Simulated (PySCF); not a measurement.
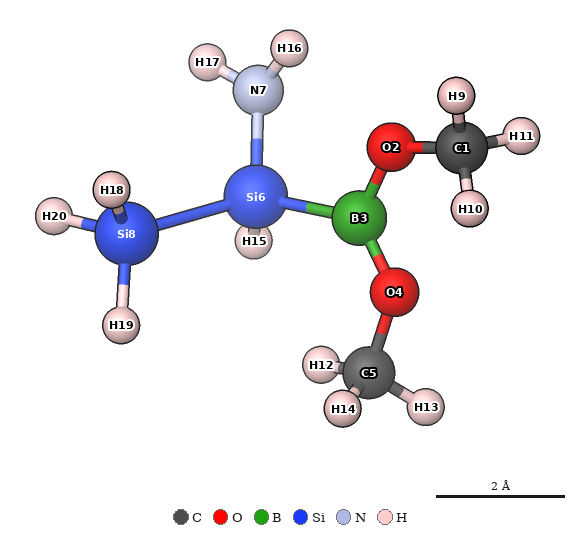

This is the input geometry for a relaxation of C$_{2}$H$_{12}$BNO$_{2}$Si$_{2}$. A ball-and-stick model, seen at a tilt.

The start comes from GFN2-xTB. Its atoms were then displaced at random by about 0.01 Å.

Level of theory: PBE0-D3(BJ)/def2-SVP geometry optimisation, gas phase (PySCF).

```xyz
20

C    -1.7692    2.3970    0.5713
O    -0.7401    1.5026    0.7732
B    -0.7091    0.2694    0.2154
O    -1.6803   -0.0866   -0.5990
C    -1.8018   -1.3103   -1.2957
Si    0.9277   -0.7532    0.6488
N     1.5553   -0.1148    2.1392
Si    2.5530   -0.8202   -1.0429
H    -1.3748    3.4354    0.6355
H    -2.2637    2.2573   -0.3930
H    -2.5486    2.2996    1.3615
H    -1.0549   -2.0266   -0.9234
H    -2.8309   -1.7009   -1.1528
H    -1.6532   -1.1227   -2.3451
H     0.7016   -2.1944    1.0209
H     1.3600    0.8689    2.3516
H     2.4673   -0.3544    2.4596
H     3.0285    0.4979   -1.4511
H     2.0625   -1.4601   -2.2784
H     3.7197   -1.5687   -0.6654
```

### What does the optimiser find from here?

H19 moves most after the best rigid fit: 0.39 Å. Largest moves by element: H 0.39 Å, Si 0.20 Å, C 0.19 Å, N 0.13 Å, O 0.13 Å, B 0.06 Å. Some distances before and after: Si8–H20 1.437 → 1.499 Å, B3–Si6 1.978 → 2.034 Å, B3–O4 1.317 → 1.357 Å, Si8–H18 1.460 → 1.499 Å. Among the angles between lasting bonds that change: N7–Si6–H15 101.2° → 111.5°, B3–Si6–Si8 115.5° → 109.5°, B3–O4–C5 127.0° → 123.3°. Over 12 geometry steps the energy falls by 26.5 kJ/mol. The run took 3 min on 1 thread of Arm Neoverse V2, with other jobs on the host.

The structure at the end:

```xyz
20

C    -1.8181    2.4054    0.6434
O    -0.7724    1.4942    0.8976
B    -0.6945    0.2904    0.2749
O    -1.6484   -0.0442   -0.6299
C    -1.6318   -1.2410   -1.3607
Si    0.9388   -0.8133    0.7754
N     1.6368   -0.0120    2.1483
Si    2.3970   -0.9472   -1.0762
H    -1.4503    3.4206    0.8499
H    -2.1649    2.3454   -0.3992
H    -2.6747    2.2022    1.3062
H    -0.9458   -1.9871   -0.9245
H    -2.6449   -1.6703   -1.3736
H    -1.3226   -1.0487   -2.4005
H     0.5927   -2.2436    1.0901
H     1.3473    0.9495    2.2934
H     2.5958   -0.1638    2.4351
H     2.7299    0.4187   -1.5973
H     1.7884   -1.7255   -2.2062
H     3.6907   -1.6143   -0.7162
```

After the run, drawn alike:

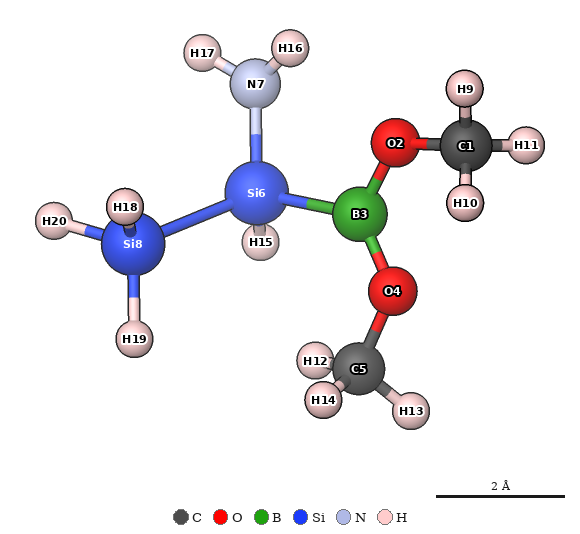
